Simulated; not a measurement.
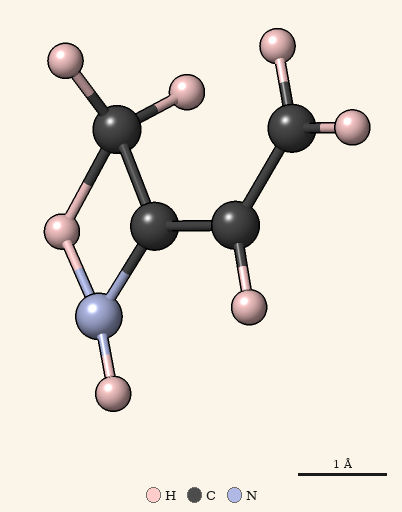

C4H7N (coarse preliminary run), before the saddle-point search. Style: ball-and-stick. Shown from a free direction.

The reaction that was planned forms H1–N6 and breaks H1–C2 (atoms numbered from 1 in input order).

Theory: RKS PBE0-D4/def2-SVP.

Input file:
```yaml
crystal:
  periodic: [false, false, false]
  atoms:
    - {symbol: H, position_ang: [-0.574363, -1.819381, -0.979583]}
    - {symbol: C, position_ang: [0.593717, -1.390048, -0.365171]}
    - {symbol: C, position_ang: [-0.418298, -0.296181, -0.292434]}
    - {symbol: C, position_ang: [-0.323503, 1.037528, 0.304237]}
    - {symbol: C, position_ang: [0.781898, 1.449520, 0.936772]}
    - {symbol: N, position_ang: [-1.455682, -0.784033, -0.889044]}
    - {symbol: H, position_ang: [1.474335, -1.156000, -0.986048]}
    - {symbol: H, position_ang: [0.886318, -1.814762, 0.609214]}
    - {symbol: H, position_ang: [-1.194927, 1.699225, 0.221809]}
    - {symbol: H, position_ang: [0.854656, 2.447617, 1.380741]}
    - {symbol: H, position_ang: [1.656835, 0.791916, 1.008023]}
    - {symbol: H, position_ang: [-2.280985, -0.165500, -0.948515]}
basis:
  gaussian: {orbitals: def2-SVP}
hamiltonian: {xc: pbe0, dispersion: d4}
saddle:
  f_tol: 0.04
  max_steps: 70
  order_check: false
  mode_guess:
    - [-1.4884, 0.4505, -0.3763]
    - [0.8416, 0.3093, 0.4427]
    - [0.0000, 0.0000, 0.0000]
    - [0.0000, 0.0000, 0.0000]
    - [0.0000, 0.0000, 0.0000]
    - [0.6468, -0.7598, -0.0664]
    - [0.0000, 0.0000, 0.0000]
    - [0.0000, 0.0000, 0.0000]
    - [0.0000, 0.0000, 0.0000]
    - [0.0000, 0.0000, 0.0000]
    - [0.0000, 0.0000, 0.0000]
    - [0.0000, 0.0000, 0.0000]
```

**Predict the outcome.**

The atom that moves furthest after the best rigid fit is H7 (0.54 Å). Largest moves by element: H 0.54 Å, C 0.13 Å, N 0.03 Å. Some distances before and after: H1–C2 1.388 → 1.523 Å, H1–N6 1.363 → 1.278 Å, C2–C3 1.492 → 1.440 Å, C3–N6 1.292 → 1.321 Å. Among the angles between lasting bonds that change: C3–C2–H8 114.8° → 121.0°, C3–N6–H12 116.2° → 120.1°, C3–C2–H7 114.4° → 111.6°. The search converged after 20 steps with a largest force component of 0.0065 eV/Å and a curvature of −20.11 eV/Å² along the mode that it followed.

Final geometry:

```xyz
12

H    -0.7319   -1.8348   -0.8855
C     0.5699   -1.3876   -0.2326
C    -0.3875   -0.3119   -0.2284
C    -0.3253    1.0107    0.3904
C     0.7849    1.4771    0.9747
N    -1.4344   -0.7672   -0.8938
H     1.0842   -1.4678   -1.2003
H     1.2354   -1.5550    0.6239
H    -1.2397    1.6148    0.3839
H     0.8088    2.4551    1.4621
H     1.7014    0.8795    0.9794
H    -2.0657   -0.1128   -1.3739
```

The end point in the same view:

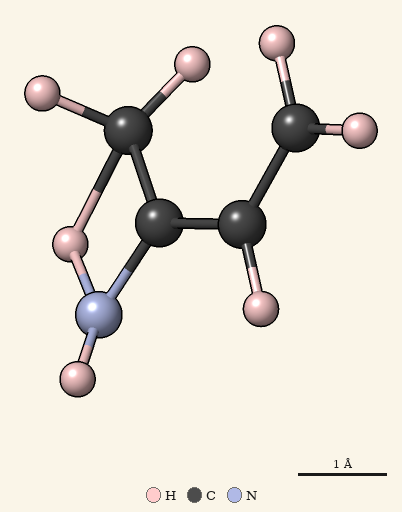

Cost: the run behind this (12 atoms in its input) took 73 s (wall time) on 4 threads (processor not recorded). The program was a development build.
